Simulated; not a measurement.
# 64-atom supercell of diamond Si with displaced atoms, part 2 of 2

PAW.

## (3) Single point with r²SCAN

in.yaml

```yaml
crystal:
  lattice:
    - [10.865579, 0.000000, 0.000000]
    - [0.000000, 10.865579, 0.000000]
    - [0.000000, 0.000000, 10.865579]
  atoms:
    - { symbol: Si, position: [0.998030, 0.003839, 0.008798] }
    - { symbol: Si, position: [0.989895, 0.986464, 0.493284] }
    - { symbol: Si, position: [0.995366, 0.504561, 0.984066] }
    - { symbol: Si, position: [0.000469, 0.504328, 0.500535] }
    - { symbol: Si, position: [0.498304, 0.005319, 0.999555] }
    - { symbol: Si, position: [0.493638, 0.003827, 0.496822] }
    - { symbol: Si, position: [0.489871, 0.483653, 0.004465] }
    - { symbol: Si, position: [0.500136, 0.488981, 0.505198] }
    - { symbol: Si, position: [0.119591, 0.124615, 0.123994] }
    - { symbol: Si, position: [0.120394, 0.116507, 0.624276] }
    - { symbol: Si, position: [0.130879, 0.620157, 0.120064] }
    - { symbol: Si, position: [0.129610, 0.637602, 0.641659] }
    - { symbol: Si, position: [0.614302, 0.118638, 0.129706] }
    - { symbol: Si, position: [0.622942, 0.123705, 0.618236] }
    - { symbol: Si, position: [0.623524, 0.632919, 0.131677] }
    - { symbol: Si, position: [0.633826, 0.624018, 0.625068] }
    - { symbol: Si, position: [0.257489, 0.257662, 0.000097] }
    - { symbol: Si, position: [0.256634, 0.248891, 0.505782] }
    - { symbol: Si, position: [0.260165, 0.762231, 0.011338] }
    - { symbol: Si, position: [0.254643, 0.752518, 0.501980] }
    - { symbol: Si, position: [0.750301, 0.265248, 0.000764] }
    - { symbol: Si, position: [0.744594, 0.233005, 0.500268] }
    - { symbol: Si, position: [0.746812, 0.748948, 0.988716] }
    - { symbol: Si, position: [0.750293, 0.759151, 0.484969] }
    - { symbol: Si, position: [0.376925, 0.377913, 0.130369] }
    - { symbol: Si, position: [0.383277, 0.366999, 0.621863] }
    - { symbol: Si, position: [0.364054, 0.881992, 0.122080] }
    - { symbol: Si, position: [0.377713, 0.888776, 0.630107] }
    - { symbol: Si, position: [0.866912, 0.366128, 0.130359] }
    - { symbol: Si, position: [0.875096, 0.364001, 0.625930] }
    - { symbol: Si, position: [0.884313, 0.870637, 0.134353] }
    - { symbol: Si, position: [0.875594, 0.865999, 0.629373] }
    - { symbol: Si, position: [0.237776, 0.002373, 0.251009] }
    - { symbol: Si, position: [0.238635, 0.999579, 0.737293] }
    - { symbol: Si, position: [0.254760, 0.489944, 0.255398] }
    - { symbol: Si, position: [0.254916, 0.493018, 0.751266] }
    - { symbol: Si, position: [0.745932, 0.010252, 0.249913] }
    - { symbol: Si, position: [0.753028, 0.005119, 0.743628] }
    - { symbol: Si, position: [0.749964, 0.498088, 0.249868] }
    - { symbol: Si, position: [0.758240, 0.496122, 0.760609] }
    - { symbol: Si, position: [0.372554, 0.133809, 0.377480] }
    - { symbol: Si, position: [0.372393, 0.127907, 0.872390] }
    - { symbol: Si, position: [0.366218, 0.626810, 0.376752] }
    - { symbol: Si, position: [0.364698, 0.623240, 0.874198] }
    - { symbol: Si, position: [0.882924, 0.135601, 0.371858] }
    - { symbol: Si, position: [0.866421, 0.119491, 0.866114] }
    - { symbol: Si, position: [0.873378, 0.628546, 0.370069] }
    - { symbol: Si, position: [0.879864, 0.624189, 0.871762] }
    - { symbol: Si, position: [0.006503, 0.253006, 0.244505] }
    - { symbol: Si, position: [0.988707, 0.235164, 0.750074] }
    - { symbol: Si, position: [0.998423, 0.759221, 0.264022] }
    - { symbol: Si, position: [0.991431, 0.745707, 0.755272] }
    - { symbol: Si, position: [0.493953, 0.263025, 0.248779] }
    - { symbol: Si, position: [0.508063, 0.250077, 0.739413] }
    - { symbol: Si, position: [0.499283, 0.758555, 0.258758] }
    - { symbol: Si, position: [0.512227, 0.743719, 0.751548] }
    - { symbol: Si, position: [0.116844, 0.380037, 0.370160] }
    - { symbol: Si, position: [0.132436, 0.374444, 0.879492] }
    - { symbol: Si, position: [0.126161, 0.880523, 0.373290] }
    - { symbol: Si, position: [0.131942, 0.868718, 0.866210] }
    - { symbol: Si, position: [0.625953, 0.379068, 0.384994] }
    - { symbol: Si, position: [0.624214, 0.375580, 0.877037] }
    - { symbol: Si, position: [0.633208, 0.869223, 0.381768] }
    - { symbol: Si, position: [0.628098, 0.875138, 0.876032] }
  symmetry: { detect: false }
kpoints:
  mp_grid: { grid: [1, 1, 1], shift: [0.25, 0.25, 0.25] }
hamiltonian:
  xc: r2scan
scf:
  occupations: { method: fermi_dirac, width: 0.01 }
output:
  forces: true
  eigenvalues: true
  populations: true
  eigenstates: { kpoints: [[0.25, 0.25, 0.25]], e_range: [-6.0, 6.0], localisation: true }
  write_density: true
  write_potential: true
  elf: true
  volumetric_format: npy
```

Command:

```
> dft run in.yaml --threads 2 --pin off --max-ram 30400MiB --runs-dir r --events-out ev --progress --plain --backend cuda --devices 0, --max-vram 18GiB
```

Standard output:

```text
Pseudopotentials: kind: paw
Functional definition: r2SCAN
  parameter k0 = 0.174
  parameter k1 = 0.065
  parameter a1 = 4.9479
  exchange = r2scan_x(k0 = k0, k1 = k1, a1 = a1)
  correlation = r2scan_c
Crystal: 64 atoms, lattice volume = 1282.799 Å³
Basis set: ecut = 500 eV, 32531 PW (Γ), exchange–correlation on 320×320×320 points (64 copies of the dense FFT grid, shifted against one another)
Bands: 192, of which v1, the nominal top of the filled ones, is band 128 counted from 1 (127 counted from 0)
Symmetry: 1 space group operations
k-points: 1
Non-local potential: Si, projectors of the file, l = 0: 2, l = 1: 2, l = 2: 2
PAW form: soft (Blöchl's): semilocal exchange-correlation on the pseudo side does not see the compensation charge
PAW frozen core: Si, regenerated for the run's functional (the file was generated under x = pbe(κ = 0.804, μ = 0.2195149727645171), c = pbe(β = 0.06672455060314922))
PAW one-centre angular grid: Si, 302 points (default); XC on 160 Gauss nodes
Initial density: superposition of atomic densities (neutral atoms: chi_scale 0, normalization atom), corrected by the library's trained network
Initial wavefunctions: pseudopotential atomic-orbital guess
Functional: x = r2scan, c = r2scan; τ floored in thin density (d = 2e-4 eV/Å³)
SCF iter   1: F=—  HF=-40892.192374 eV  |F-HF|=—  |Δ(HF+E_count)|=         —  Δρ=4.16e-3  dr2=1.94e-1  dr2_τ=4.19e-1  ethr=1.77e-3  ⟨swp⟩=6.0  Hψ=889  notcnv=0  defer=44
preconditioner: auto → Resta (q_TF=auto, 2.086 Å⁻¹)  ε∞=5.0  [insulator: Δε(μ)=1.001 eV  Ē_g=8.322 eV  σ=0.010 eV  W_gap=1.00  n_scr=202 (ndim 8)  ℏωp=16.6 eV  f_vac=0.000  D(μ)=0.00/eV (n_scr^D=0)  ε∞_Penn≈5.0]
SCF iter   2: F=—  HF=-40892.679589 eV  |F-HF|=—  |Δ(HF+E_count)|=   4.87e-1  Δρ=2.74e-3  dr2=7.56e-2  dr2_τ=3.22e-4  ethr=7.59e-5  ⟨swp⟩=2.0  Hψ=348  notcnv=0  defer=58
SCF iter   3: F=—  HF=-40892.675663 eV  |F-HF|=—  |Δ(HF+E_count)|=   3.93e-3  Δρ=2.52e-4  dr2=1.54e-3  dr2_τ=6.15e-5  ethr=2.95e-5  ⟨swp⟩=3.0  Hψ=268  notcnv=0  defer=58
SCF iter   4: F=—  HF=-40892.675112 eV  |F-HF|=—  |Δ(HF+E_count)|=   5.51e-4  Δρ=1.20e-4  dr2=1.64e-4  dr2_τ=1.97e-6  ethr=6.03e-7  ⟨swp⟩=2.0  Hψ=204  notcnv=0  defer=58
SCF iter   5: F=—  HF=-40892.677186 eV  |F-HF|=—  |Δ(HF+E_count)|=   2.07e-3  Δρ=3.13e-5  dr2=2.63e-5  dr2_τ=2.32e-7  ethr=6.39e-8  ⟨swp⟩=2.0  Hψ=220  notcnv=0  defer=58
SCF iter   6: F=—  HF=-40892.676084 eV  |F-HF|=—  |Δ(HF+E_count)|=   1.10e-3  Δρ=6.25e-6  dr2=8.94e-7  dr2_τ=8.82e-9  ethr=1.03e-8  ⟨swp⟩=2.0  Hψ=204  notcnv=0  defer=58
SCF iter   7: F=-40892.676084 eV  HF=-40892.676084 eV  |F-HF|=3.15e-8  |Δ(HF+E_count)|=   5.37e-7  Δρ=1.41e-6  dr2=7.14e-8  dr2_τ=8.42e-10  ethr=3.91e-11  ⟨swp⟩=22.0  Hψ=1917  notcnv=0
SCF 1 converged in 7 iterations: F = -40892.676084 eV  dr2 = 7.14e-8
NSCF: frozen V_eff on 1 k-points
SCF converged after 7 iterations
Free energy (F): -40892.676084 eV
Harris-Foulkes:  -40892.676084 eV  (|F-HF|=3.15e-8)
Internal energy: -40892.676084 eV  (E = F + TS)
E sigma→0 (E₀):  -40892.676084 eV
Fermi energy:    6.505169 eV
--- Per-component energies (eV) ---
  E_band       = 213.258392
  E_kinetic    = 2598.781139
  E_local      = -1754.908676  (includes V_loc(G=0)·N_el)
  E_nonlocal   = 1609.901939
  E_hartree    = 492.400069
  E_xc         = -3301.081177
  E_vxc        = -3190.039488  (∫ρ·V_xc dr)
  E_paw        = -33249.569487  (= ΣΔE_a)
  E_vpaw       = -160.293271  (= ΣTr[D̂ρ^β])
  E_aug_tail   = 0.000281  (compensation charges beyond the density's cutoff)
  E_vtau       = 125.015933  (kinetic-family band-sum trace: ∫τ·v_τ [+ j·A + Jᵃ·Aᵃ] dr)
  E_ewald      = -7283.308462
  E_core_change = -4.891711  (= ΣΔE_core)
  E_smearing   = -0.000000  (= −TS)
  E_closure    = 0.000000  (closes the sum)
  Σ components = -40892.676084   (vs F -40892.676084, Δ=0.00e0)
--- Forces (eV/Å), atoms counted from 1 ---
  atom   1  Si    -0.23081619    -1.11949993    -1.97074800
  atom   2  Si     0.62469484     1.43846178     0.55889891
  atom   3  Si     1.32867449    -1.51446478     2.72799068
  atom   4  Si    -0.22170730     0.33703381     0.82937375
  atom   5  Si    -0.52379922    -0.85443791    -0.53164285
  atom   6  Si     0.86016394    -0.50331659    -0.27198593
  atom   7  Si     1.34565515     3.12135411    -1.24056084
  atom   8  Si    -0.08366630     2.57054536    -0.31205934
  atom   9  Si     1.29986033     0.91785401    -0.55064396
  atom  10  Si    -1.14019454     1.16740646    -1.50755266
  atom  11  Si    -0.70615929     0.56672802     0.80365949
  atom  12  Si     0.19139962    -1.61182403    -1.69303993
  atom  13  Si     0.51712780     2.23949364    -0.44877945
  atom  14  Si    -0.35438927    -1.28315141     0.64047270
  atom  15  Si    -0.33432980    -0.97653472    -1.01216753
  atom  16  Si     0.18832212    -0.43052630    -0.55733883
  atom  17  Si    -0.57375654    -1.10457811     0.81544878
  atom  18  Si    -2.31681401     0.11214979    -0.33330731
  atom  19  Si    -2.34806579    -2.93242657    -2.73947546
  atom  20  Si    -0.68149359     0.91835510     0.76909325
  atom  21  Si    -0.97202499    -3.23958414    -0.59781194
  atom  22  Si     1.17576248     2.41852158    -0.83689403
  atom  23  Si     1.08873097    -0.27951257     2.06560237
  atom  24  Si     1.77752800    -3.09328291     3.43031594
  atom  25  Si    -1.29580984    -0.76651357    -0.03377387
  atom  26  Si    -0.99491733     0.78219648     0.89477264
  atom  27  Si     2.71932455     1.72318079     2.32673357
  atom  28  Si     0.61760300    -1.95304256    -0.39496005
  atom  29  Si     1.64751321     1.93451863    -0.39691591
  atom  30  Si    -0.39913430     0.70612709    -0.42424692
  atom  31  Si    -2.02760818     1.01428852    -1.20300157
  atom  32  Si    -0.73693861     0.77847991    -0.85867640
  atom  33  Si     1.32162495     0.90464258    -0.25037215
  atom  34  Si     1.32220621    -0.14328093     2.02083135
  atom  35  Si    -0.97315493     1.61556624    -0.63213998
  atom  36  Si    -0.44948719     0.25372432    -0.66293202
  atom  37  Si     1.12540324    -1.41430464     0.51394000
  atom  38  Si    -1.34489561    -1.65765663    -0.35617780
  atom  39  Si    -0.46519944     0.55159252     0.30881350
  atom  40  Si    -0.62487925    -0.10367864    -1.59241472
  atom  41  Si     0.12107751    -0.63416197    -1.21581144
  atom  42  Si     0.23519436    -0.11607162    -0.83852095
  atom  43  Si     1.51602000    -0.76552970     0.18633735
  atom  44  Si     1.77373626     0.24550027     0.90347971
  atom  45  Si    -0.68881182    -1.39843073     0.13079073
  atom  46  Si     0.38277445     0.70237774     2.92850704
  atom  47  Si     0.18930444    -0.67477266     0.59284317
  atom  48  Si    -1.82306801     0.44044917     0.40313558
  atom  49  Si    -0.62420279     0.03944586     0.28414708
  atom  50  Si     2.18818319     1.21022675    -0.19049454
  atom  51  Si     1.31629691    -1.90101256    -1.43340741
  atom  52  Si     1.38152098     0.94001164    -0.27376414
  atom  53  Si     1.41170219    -1.75396536     1.21417412
  atom  54  Si    -0.26654263    -0.43725907     1.74307714
  atom  55  Si    -0.72396388    -0.39024427    -0.74690878
  atom  56  Si    -1.56165315     0.61717122     0.04457877
  atom  57  Si     1.13341168    -0.55607983     1.33942764
  atom  58  Si    -1.48482432    -0.31771839    -1.10055963
  atom  59  Si     0.22141335    -0.99231940     1.29378823
  atom  60  Si    -0.95979577     0.75101811     1.63399669
  atom  61  Si     0.63238674    -1.10845271    -1.12543909
  atom  62  Si    -0.50768401     0.23713273    -0.33231657
  atom  63  Si    -2.72553222     3.71950855    -2.08333140
  atom  64  Si    -0.48928844     1.05258405    -0.65404874
  max |Σ_I F_I| component: 1.16e-5 eV/Å
--- Band table (eV) ---
  k-point 0: bands = ["-6.2767", "-5.8054", "-5.7458", "-5.6059", "-5.3120", "-5.2187", "-5.0804", "-4.8312", "-4.6409", "-4.5734", "-4.4591", "-4.2671", "-4.1917", "-4.1580", "-4.1090", "-4.0884", "-4.0151", "-3.9787", "-3.8853", "-3.7120", "-3.4471", "-3.3870", "-3.2474", "-3.0821", "-2.9852", "-2.9344", "-2.8954", "-2.7922", "-2.7438", "-2.6642", "-2.6070", "-2.5484", "-1.3658", "-1.2926", "-1.2659", "-1.2020", "-1.1535", "-1.1257", "-1.0482", "-1.0185", "-0.9537", "-0.8885", "-0.8365", "-0.8265", "-0.7174", "-0.6786", "-0.5360", "-0.1295", "-0.0823", "-0.0108", "0.0401", "0.1116", "0.1420", "0.2289", "0.8867", "0.9878", "1.0578", "1.2154", "1.3226", "1.3931", "1.7398", "1.7821", "1.8229", "1.8518", "1.8830", "1.9317", "1.9577", "2.0049", "2.0376", "2.4014", "2.4430", "2.4806", "2.5319", "2.5509", "2.5905", "2.6061", "2.6962", "2.7269", "2.7611", "2.7838", "2.8900", "2.9308", "2.9728", "3.0131", "3.0319", "3.1256", "3.1443", "3.2092", "3.2762", "3.3118", "3.3460", "3.3607", "3.4360", "3.5662", "3.6564", "3.6987", "3.7232", "3.7658", "3.7816", "3.8044", "3.8580", "3.9400", "3.9604", "4.0070", "4.0623", "4.1247", "4.1361", "4.1717", "4.2398", "4.3263", "4.3372", "4.4657", "4.5361", "4.5661", "4.6726", "4.7818", "4.8207", "4.8600", "4.9329", "4.9510", "5.0231", "5.0614", "5.1239", "5.3272", "5.3671", "5.5018", "5.8832", "5.9977", "7.0127", "7.1748", "7.2203", "7.5305", "7.5901", "7.6743", "7.9598", "8.0084", "8.0728", "8.1264", "8.1497", "8.2345", "8.2788", "8.3056", "8.4174", "8.4507", "8.5018", "8.5524", "8.5935", "8.6249", "8.6366", "8.6865", "8.7179", "8.7440", "8.8190", "8.9145", "8.9880", "9.0557", "9.0693", "9.1188", "9.1476", "9.1733", "9.2062", "9.2462", "9.2908", "9.3373", "9.3654", "9.3953", "9.4150", "9.4696", "9.6509", "9.6936", "9.7370", "9.7801", "9.8392", "9.8665", "9.8912", "9.9420", "9.9646", "9.9925", "10.0592", "10.0990", "10.1144", "10.1608", "10.1834", "10.2416", "10.2837", "10.3274", "10.3860", "10.4463", "10.4939", "10.5278", "10.5809", "10.6339"]
--- Löwdin populations: 64 sites ---
  site symbol       q [e]
     0     Si      3.9711
     1     Si      3.9612
     2     Si      3.9640
     3     Si      3.9776
     4     Si      3.9493
     5     Si      3.9590
     6     Si      3.9848
     7     Si      3.9676
     8     Si      3.9596
     9     Si      3.9753
    10     Si      3.9931
    11     Si      3.9592
    12     Si      3.9810
    13     Si      3.9575
    14     Si      3.9708
    15     Si      3.9741
    16     Si      3.9580
    17     Si      3.9660
    18     Si      3.9551
    19     Si      3.9571
    20     Si      3.9598
    21     Si      3.9509
    22     Si      3.9543
    23     Si      3.9543
    24     Si      3.9509
    25     Si      3.9438
    26     Si      3.9521
    27     Si      3.9630
    28     Si      3.9458
    29     Si      3.9696
    30     Si      3.9691
    31     Si      3.9428
    32     Si      3.9464
    33     Si      3.9425
    34     Si      3.9498
    35     Si      3.9474
    36     Si      3.9682
    37     Si      3.9522
    38     Si      3.9505
    39     Si      3.9629
    40     Si      3.9551
    41     Si      3.9625
    42     Si      3.9580
    43     Si      3.9644
    44     Si      3.9480
    45     Si      3.9611
    46     Si      3.9507
    47     Si      3.9478
    48     Si      3.9423
    49     Si      3.9620
    50     Si      3.9752
    51     Si      3.9369
    52     Si      3.9626
    53     Si      3.9563
    54     Si      3.9490
    55     Si      3.9611
    56     Si      3.9495
    57     Si      3.9592
    58     Si      3.9566
    59     Si      3.9672
    60     Si      3.9550
    61     Si      3.9417
    62     Si      3.9587
    63     Si      3.9555
  spilling = 0.010336 (of n_electrons = 256.000000)
```

It took 19 s on 1 × NVIDIA H100 80GB HBM3 with 2 threads of AMD EPYC 7R13, shared host; peak host memory 2.7 GiB.

Spacing of the frontier levels at the single k point (¼, ¼, ¼): 1.01 eV (5.998 to 7.013 eV).

Frontier states and how far they spread:

```csv
level (eV),spin,filling,atoms sharing it,main element,its share,largest atom
-0.50,both,2.00,47.8,Si,1.00,–
-0.11,both,2.00,58.4,Si,1.00,–
0.00,both,2.00,44.4,Si,1.00,–
1.01,both,0.00,59.5,Si,1.00,–
1.18,both,0.00,60.3,Si,1.00,–
1.22,both,0.00,59.5,Si,1.00,–
1.53,both,0.00,60.8,Si,1.00,–
1.59,both,0.00,61.0,Si,1.00,–
```

Forces on the displaced atoms, rms: Si 2.22 eV/Å; the largest is 5.06 eV/Å.

Against PBE, the force components have a slope of 1.034 and differ by 0.048 eV/Å rms.

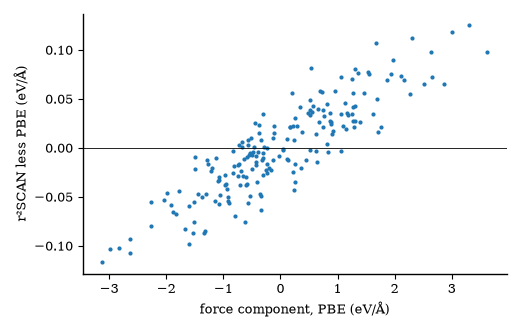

Change of each force component from PBE to r²SCAN.

## (4) What came out

The summary covers parts 1 to 2.

| level | time | top filled to lowest empty (eV) | force change (eV/Å rms) |
| --- | --- | --- | --- |
| PBE | 14 s (GPU) | 0.81 | 0 |
| r²SCAN | 19 s (GPU) | 1.01 | 0.048 |

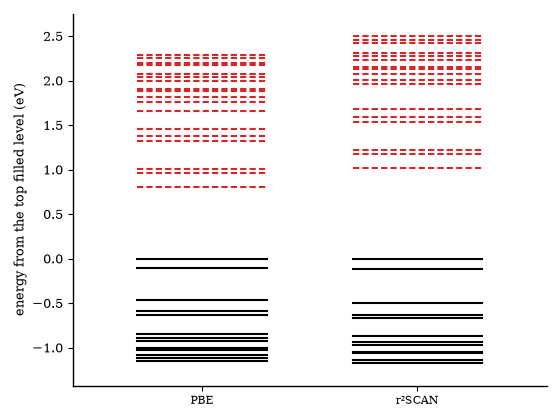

Levels near the gap by PBE, r²SCAN: filled black, empty red and dashed.

**Reading.** r²SCAN forces are 3 % stiffer than those of PBE by the slope, and differ by 0.05 eV/Å rms. With one k point the spacing samples only the states that fold onto it, so it can exceed the gap over the zone.
